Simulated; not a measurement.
**CH4Mg: atomisation energy from a Python script**

How much energy holds CH4Mg together? Wanted for CH4Mg: an atomisation energy. SMILES: [CH3][MgH].

Computed with the Python package of the program. Level of theory: CCSD(T)/pcseg-2.

**1. The structure**

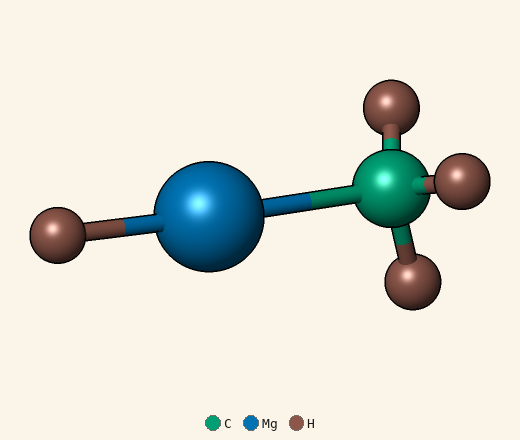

The structure that the script starts from, seen from a chosen angle (carbon teal, magnesium blue, hydrogen brown).

ch4mg.xyz, read by the script:

```xyz
6

C    -0.15390   -0.58190   -0.60310
Mg    0.30040    0.84090    0.97470
H    -0.72830    0.01700   -1.45480
H    -0.81860   -1.30230   -0.22860
H     0.72380   -1.02750   -1.01080
H     0.71860    1.98990    2.27640
```

**2. Script**

tae_ch4mg.py

```python
# -*- coding: utf-8 -*-
"""Energy to split CH4Mg into its atoms."""

from collections import Counter
from dataclasses import dataclass

import dft as az


@dataclass(frozen=True)
class RunConfig:
    basis_set: str = "pcseg-2"
    level: str = "ccsd_t"


opts = RunConfig()


def energy_of(molecule, charge=0, unpaired=0):
    calc = (
        molecule.calculation()
        .basis(gaussian=opts.basis_set)
        .correlation(opts.level)
    )
    if charge:
        calc = calc.charge(charge)
    if unpaired:
        calc = calc.spin("collinear", total=unpaired)
    report = calc.run().report
    if report["published_state_doubts"]:
        print("  doubts:", report["published_state_doubts"])
    return report["free_energy_ev"]


def main():
    molecule = az.Crystal.molecule_from_extxyz("ch4mg.xyz")

    # Hund ground states
    unpaired = {"C": 2, "Mg": 0, "H": 1}
    counts = Counter(site.symbol for site in molecule.cartesian_sites)
    atom_energy = {s: energy_of(az.Crystal.molecule().atom(s, (0, 0, 0)), 0, unpaired[s]) for s in counts}
    whole = energy_of(molecule, 0, 0)
    for s, e in atom_energy.items():
        print(f"{s:2s} x{counts[s]}  {e:14.5f} eV")
    print(f"CH4Mg: {whole:.5f} eV")
    split = sum(counts[s] * e for s, e in atom_energy.items()) - whole
    print(f"atomisation energy (no zero-point term): {split:.3f} eV, {split / sum(counts.values()):.3f} eV an atom")


if __name__ == "__main__":
    main()
```

**3. The run**

Command:

```
$ python tae_ch4mg.py
```

Log:

```text
C  x1     -1027.91089 eV
Mg x1     -5432.87400 eV
H  x4       -13.60238 eV
CH4Mg: -6532.22242 eV
atomisation energy (no zero-point term): 17.028 eV, 2.838 eV an atom
```

It took 3.7 s on 1 thread of Intel Xeon 6975P-C (Granite Rapids), shared host; peak memory 0.52 GiB.

Lines on the test bed's own set-up are left out of the output.

A comment line of the script is reworded here; the code is as run.

**4. The engine's runs**

The 4 runs, in the order started:

```
run  system  unpaired or total moment  energy (eV)  <S²>  iterations in all  CPU time (s)
  1       C                         2   -1027.9109  2.01                 70          0.16
  2      Mg                   not set   -5432.8740  0.00                  9          0.07
  3       H                         1     -13.6024  0.75                 14          0.05
  4   CH4Mg                   not set   -6532.2224  0.00                 17           3.1
```

Totals carry meaning only in balanced differences at one level of theory.

**5. What came out**

| quantity | value |
| --- | --- |
| atomisation energy, no zero point | 17.028 eV |
| runs compared | 4 |

**Reading.** Zero-point motion and spin-orbit terms of the atoms are left out, and both would lower it. 17.028 eV from the electronic energies, without the zero-point term. The geometry is a force-field or estimated start, not a minimum of this method, and the basis set is short of its limit. All parts are taken at fixed geometry, without zero-point energy.
